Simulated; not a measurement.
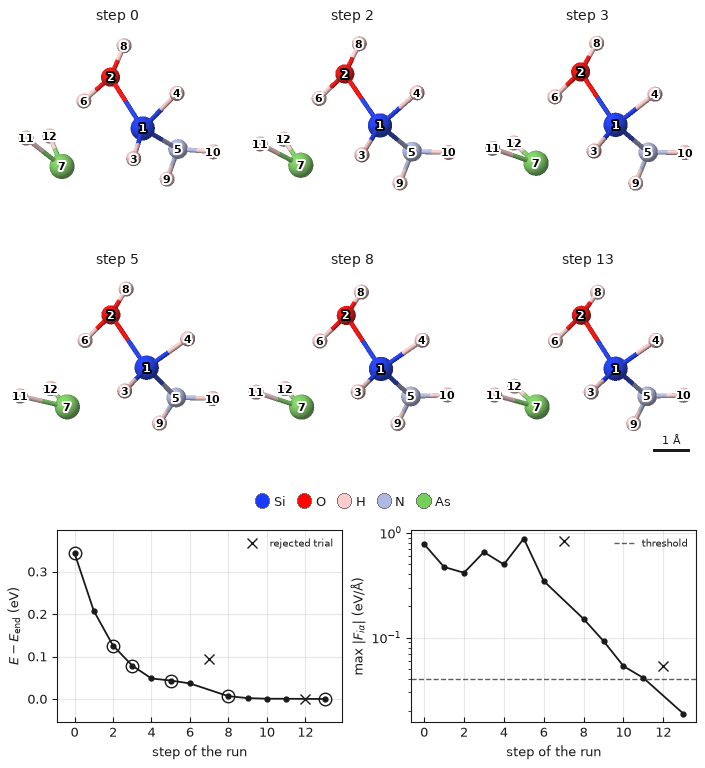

Frames of a constrained relaxation of SiAsNH8O, marked on the history of the run. Style: ball-and-stick. Shown at a tilt.

The reaction that was planned forms Si1–As7, O2–H6 and breaks Si1–O2, H6–As7 (atoms numbered from 1 in input order).

Theory: RKS PBE0-D4/def2-SVP. Settings: held fixed: the distance between atoms 1 (Si) and 7 (As), the distance between atoms 2 (O) and 6 (H), the distance between atoms 1 (Si) and 2 (O), the distance between atoms 6 (H) and 7 (As), counting from 1; force threshold 0.04 eV/Å; at most 150 steps.

Q: Describe the path.

A: Over 11 accepted moves (13 points after the start) the energy falls by 0.344 eV. The largest force component left free by the constraints goes from 0.78 to 0.019 eV/Å. The line search rejected the trial steps at points 7, 12 of the run, counted from 0. H3 moves most after the best rigid fit: 0.46 Å. Largest moves by element: H 0.46 Å, O 0.30 Å, As 0.21 Å, Si 0.13 Å, N 0.11 Å. Among the contacts that change: O2–As7 2.855 → 2.932 Å, Si1–N5 1.736 → 1.711 Å, Si1–H4 1.495 → 1.509 Å, As7–H11 1.511 → 1.521 Å. Among the angles between lasting bonds that change: O2–Si1–H3 131.9° → 107.7°, H6–O2–H8 132.2° → 116.4°, O2–Si1–N5 104.6° → 117.3°. From step 0 to 2: H3 moves most (0.22 Å), energy −0.218 eV. From step 2 to 3: H12 moves most (0.19 Å), energy −0.047 eV. From step 3 to 5: H9 moves most (0.21 Å), energy −0.035 eV. From step 5 to 8: H8 moves most (0.13 Å), energy −0.037 eV. From step 8 to 13: H12 moves most (0.17 Å), energy −0.007 eV.

```tsv
step	E − E(0), eV	largest force component, eV/Å	note
0	0.0000	0.7782	
1	-0.1358	0.4716	
2	-0.2177	0.4151	
3	-0.2649	0.6536	
4	-0.2952	0.4983	
5	-0.3000	0.8791	
6	-0.3068	0.3462	
7	-0.2487	0.8369	rejected
8	-0.3369	0.1508	
9	-0.3414	0.0927	
10	-0.3429	0.0535	
11	-0.3429	0.0412	
12	-0.3428	0.0536	rejected
13	-0.3435	0.0189
```

Timing: a run of the PBE0-D4/def2-SVP calculation behind this (12 atoms in its input) took 18 s of wall time on 8 threads of Arm Neoverse V1. The command was `dft run in.yaml --threads 8 --pin off --events-out ev --progress --plain --max-ram 19148MiB`. The host was shared with other jobs. The program was a development build.
